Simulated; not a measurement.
Geometry relaxation, with input and output: Li2B2C

Li2B2C (5 atoms in the cell), set up with DFT, PBE, plane waves, PAW.

The structure was made by swapping elements on the sites of another compound; it need not be a known phase.

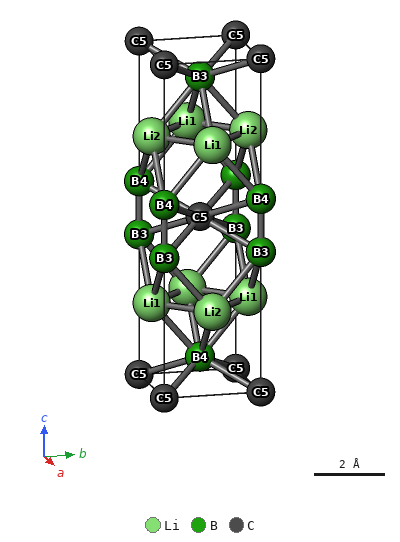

Figure 1. The starting structure (ball-and-stick view of the cell 2 times as large as that of the calculation, set on its symmetry axes, seen slightly off an axis; atoms are numbered from 1 in the order of the input). An atom can appear more than once, as a periodic image. Near neighbours in the periodic cell (some may lie outside the picture): Li has 4 B at 2.23 Å and 4 Li at 2.04 Å; B has 1 B at 1.59 Å, 4 C at 2.19 Å and 4 Li at 2.23 Å; C has 8 B at 2.19 Å.

Input file
```yaml
crystal:
  lattice:
    - [-1.4439646123, 1.4439646123, 4.975570309]
    - [1.4439646123, -1.4439646123, 4.975570309]
    - [1.4439646123, 1.4439646123, -4.975570309]
  atoms:
    - { symbol: Li, position: [0.25, 0.75, 0.5] }
    - { symbol: Li, position: [0.75, 0.25, 0.5] }
    - { symbol: B, position: [0.4202641803, 0.4202641803, 0.0] }
    - { symbol: B, position: [0.5797358197, 0.5797358197, 0.0] }
    - { symbol: C, position: [0.0, 0.0, 0.0] }
basis:
  ecutwfc: 420
kpoints:
  mp_grid: { grid: [18, 18, 18] }
hamiltonian:
  xc: pbe
scf:
  occupations: { method: fermi_dirac, width: 0.3 }
  n_extra_bands: 0
  max_iter: 50
output:
  forces: true
  eigenvalues: true
  stress: true
relax:
  adjacent_minimum: "off"
  f_tol: 0.01
  max_steps: 80
  cell: { stress_tol: 0.05 }
```

Machine: 1 thread of Arm Neoverse V1, 24 GiB of memory available, shared host.

Launched with:
```bash
dft run input.yaml --threads 1 --pin off --max-ram 2560MiB --backend cpu --events-out ev --progress --plain --runs-dir out
```

Output
```
Error: inconsistent input (scf.n_extra_bands, scf.occupations.method): n_bands = 8 leaves no empty band above the 8 bands per channel that the deck's 16 electrons occupy, and the occupations search for the Fermi level (a smearing at a finite width, or tetrahedra): a level found among occupied bands alone can fill a metal as an insulator; raise scf.n_extra_bands until at least 9 bands are solved (omitted, it auto-derives to 14) (see scf.n_extra_bands in the input reference)
```

Outcome

```json
{"quantity": "outcome", "value": "refused by the program"}
{"quantity": "space group (tolerance 0.01 Å)", "value": "I4/mmm (139)"}
```

Diagnosis

The input was spoiled on purpose: too few bands (`scf.n_extra_bands` and `scf.occupations`). Smearing needs empty bands above the Fermi level. The program refused the input: “inconsistent input (scf.n_extra_bands, scf.occupations.method): n_bands = 8 leaves no empty band above the 8 bands per channel that the deck's 16 electrons occupy, and the occupations search for the Fermi level (a smearing at a finite width, or tetrahedra): a level found among occupied bands alone can fill a metal as an insulator …”

The run behind this (5 atoms in its input) lasted 0.08 s of wall time on one thread of Arm Neoverse V1. The machine was shared, so the time is rough. The program was a development build.
